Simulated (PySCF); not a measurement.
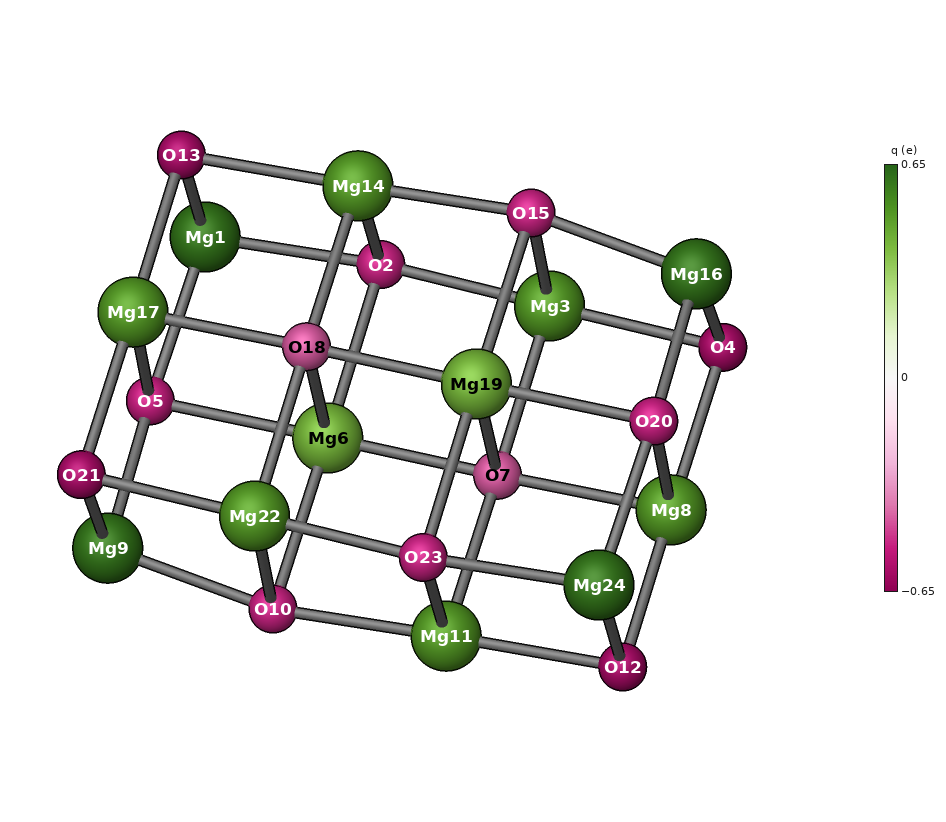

Atoms are coloured by their Hirshfeld charges. The geometry was computed by an optimisation with GFN1-xTB. No frequency run is at hand to confirm it as a minimum. Level of theory: ωB97X-D/6-31G*, gas phase (PySCF 2.14.0).

**Which atom carries the highest charge (most positive or least negative)?**

Mg1, Mg9, Mg16, Mg24 (0.60 e).

**And the lowest?**

O4, O12, O13, O21 (−0.59 e).

Give the Hirshfeld charges atom by atom.

```
atom  value (e)
 Mg1       0.60
  O2      −0.51
 Mg3       0.50
  O4      −0.59
  O5      −0.51
 Mg6       0.42
  O7      −0.43
 Mg8       0.50
 Mg9       0.60
 O10      −0.51
Mg11       0.50
 O12      −0.59
 O13      −0.59
Mg14       0.50
 O15      −0.51
Mg16       0.60
Mg17       0.50
 O18      −0.43
Mg19       0.42
 O20      −0.51
 O21      −0.59
Mg22       0.50
 O23      −0.51
Mg24       0.60
```

The geometry is semi-empirical. Around Mg such bond lengths and angles can be off by a tenth of an ångström or more and by several degrees, and values that hang on the shape move with them.

Timing: the TDDFT wB97X-D/6-31G* run behind this (24 atoms in its input) needed 3.2 min of wall time on 2 threads of Intel Xeon 6975P-C, with a peak memory of 1.6 GiB. The host was shared, so the time is rough.
